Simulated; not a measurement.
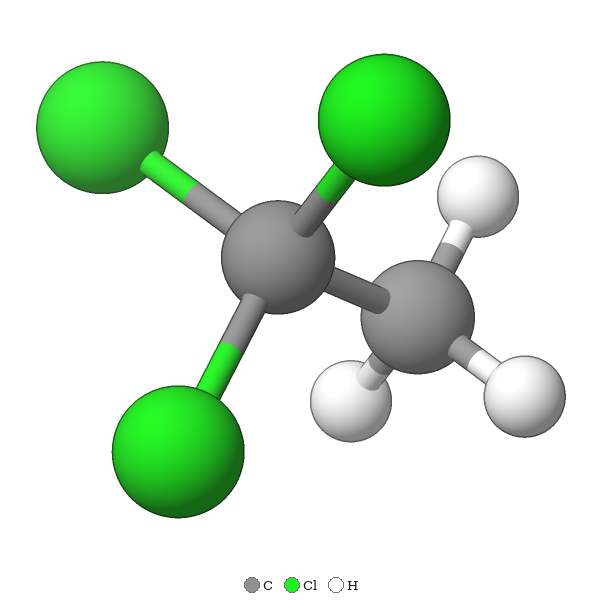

The picture shows the input geometry.

Input file:

```yaml
crystal:
  periodic: [false, false, false]
  atoms:
    - {symbol: C, position_ang: [-0.192030, -0.412592, 0.707900]}
    - {symbol: C, position_ang: [0.170359, 0.309331, -0.564933]}
    - {symbol: Cl, position_ang: [-0.221254, 2.034576, -0.419470]}
    - {symbol: Cl, position_ang: [-0.735983, -0.371785, -1.930824]}
    - {symbol: Cl, position_ang: [1.907705, 0.140361, -0.887623]}
    - {symbol: H, position_ang: [-1.260093, -0.301564, 0.894802]}
    - {symbol: H, position_ang: [0.052989, -1.469760, 0.606038]}
    - {symbol: H, position_ang: [0.370408, 0.014335, 1.538210]}
basis:
  gaussian: {orbitals: "6-31G*"}
hamiltonian: {xc: {name: r2SCAN}, dispersion: d3bjatm}
md: {timestep: 0.5 fs, n_steps: 50, ensemble: nve, temperature: 1000, initial_velocities: maxwell_boltzmann, seed: 102}
```

It was started with:

```sh
dft run in.yaml --threads 4 --pin off --events-out ev --progress --plain --max-ram 10444MiB
```

Output (its end):

```
mean field -39685.19113217 eV, -1458.4038745184 hartree, gradient 7.2e-6 eV, S^2 0.000000; 1 other end points of the search recorded, 0 dependent functions left out
the calculation of the forces begins
reference -39685.19113943 eV, -1458.4038747855 hartree; 33, 33 occupied and 60, 60 virtual orbitals, 1143 factors
md step    50: t =    25.00 fs  T =   349.1 K  F+E_penalty+E_count = -39685.25745334 eV  E_kin = 0.270716 eV  conserved = -39684.98673728 eV  (46 SCF iters)
Total energy: -39685.25746060 eV, -1458.4063120435 hartree
Atom 0 at    -0.221768    -0.376528     0.771189 Å, force    -0.729345     0.980134     0.967756 eV/Å
Atom 1 at     0.198433     0.302736    -0.597950 Å, force    -0.218576    -0.284137     1.946439 eV/Å
Atom 2 at    -0.281757     2.052430    -0.389493 Å, force     0.511418    -0.062303    -0.241869 eV/Å
Atom 3 at    -0.708267    -0.362020    -1.937001 Å, force    -0.429412    -0.397052    -0.503308 eV/Å
Atom 4 at     1.950972     0.093545    -0.930129 Å, force    -0.154307     0.277386     0.219029 eV/Å
Atom 5 at    -1.340532    -0.111257     0.876587 Å, force     1.551589    -0.533732    -0.115095 eV/Å
Atom 6 at    -0.148035    -1.526551     0.756345 Å, force     0.373501     1.810096     0.095707 eV/Å
Atom 7 at     0.303131     0.204804     1.703302 Å, force    -0.904868    -1.790391    -2.368658 eV/Å
Dipole moment:    -0.123991    -0.223937     0.309488 e Å
```

The calculation finished and met its thresholds.

Run time: a run of the calculation behind this (8 atoms in its input) took 84 s of wall time on 4 threads of Intel Xeon Platinum 8375C. The host was shared, so the time is rough. The program was a development build.
